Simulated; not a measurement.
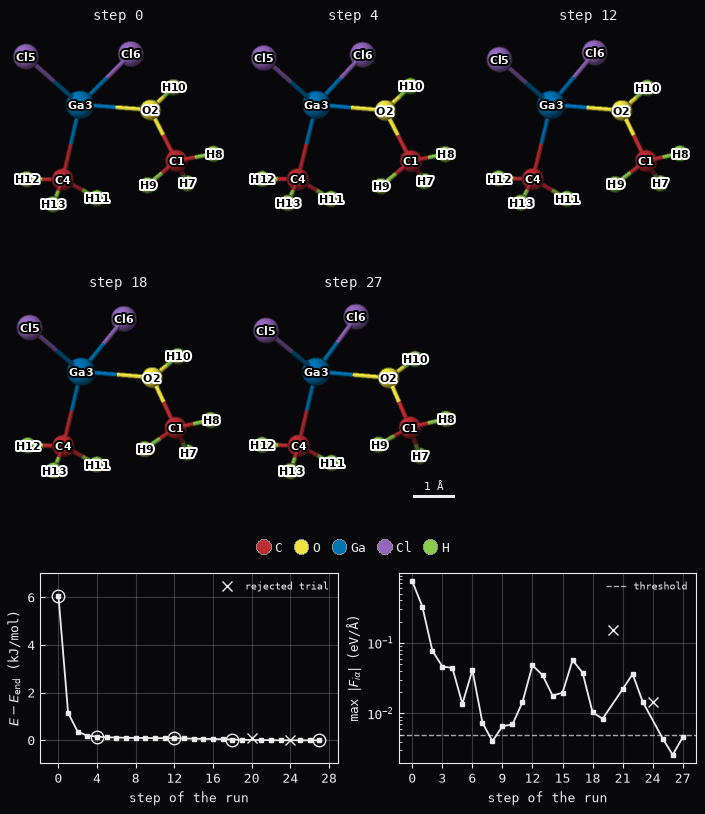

Frames of a relaxation of C₂H₇Cl₂GaO, marked on the history of the run. The picture is a ball-and-stick view, seen at a tilt.

The start comes from PBE-D4/def2-SVP.

These are results of an electronic-structure code, RKS PBE0-D4/def2-TZVP, not measurements. Set-up: force threshold 0.005 eV/Å; at most 150 steps.

Question: Describe the path.

Answer: The energy falls by 6.06 kJ/mol in 25 accepted moves (27 points after the start). The largest force component goes from 0.74 to 0.0046 eV/Å. The line search rejected the trial steps at points 20, 24 of the run, counted from 0. The forces were under the threshold at step 8 (counted from 0), but the run went on from there. Cl5 moves most after the best rigid fit: 0.28 Å. By element the largest moves are Cl 0.28 Å, H 0.25 Å, O 0.19 Å, C 0.08 Å, Ga 0.03 Å. Some distances before and after: Ga3–Cl6 2.229 → 2.189 Å, O2–Ga3 2.130 → 2.094 Å, O2–H10 0.987 → 0.966 Å, C1–H7 1.111 → 1.092 Å. Among the angles between lasting bonds that change: Ga3–O2–H10 95.4° → 104.5°, O2–Ga3–Cl6 85.9° → 89.4°, C1–O2–Ga3 121.9° → 124.4°. From step 0 to 4: H10 moves most (0.13 Å), energy −5.91 kJ/mol. From step 4 to 12: H10 moves most (0.12 Å), energy −0.07 kJ/mol. From step 12 to 18: H9 moves most (0.10 Å), energy −0.05 kJ/mol. From step 18 to 27: H9 moves most (0.16 Å), energy −0.03 kJ/mol.

```csv
step,"E − E(0), kJ/mol","largest force component, eV/Å",note
0,0.00,0.7439,
1,-4.91,0.3279,
2,-5.71,0.0777,
3,-5.87,0.0462,
4,-5.91,0.0443,
5,-5.94,0.0137,
6,-5.95,0.0413,
7,-5.96,0.0074,
8,-5.96,0.0041,
9,-5.97,0.0066,
10,-5.97,0.0070,
11,-5.97,0.0145,
12,-5.98,0.0482,
13,-5.99,0.0350,
14,-5.99,0.0180,
15,-6.01,0.0197,
16,-6.01,0.0570,
17,-6.02,0.0379,
18,-6.03,0.0104,
19,-6.04,0.0084,
20,-5.96,0.1512,rejected
21,-6.05,0.0221,
22,-6.06,0.0362,
23,-6.06,0.0147,
24,-6.06,0.0145,rejected
25,-6.06,0.0044,
26,-6.06,0.0026,
27,-6.06,0.0046,
```

Cost: the PBE0-D4/def2-TZVP relaxation behind this (13 atoms in its input) needed 3.5 min (wall time) on 4 threads of Arm Neoverse V2. Command: `dft run in.yaml --threads 4 --pin off --events-out ev --progress --plain --max-ram 11315MiB`. The host was shared with other jobs. The program was a development build.
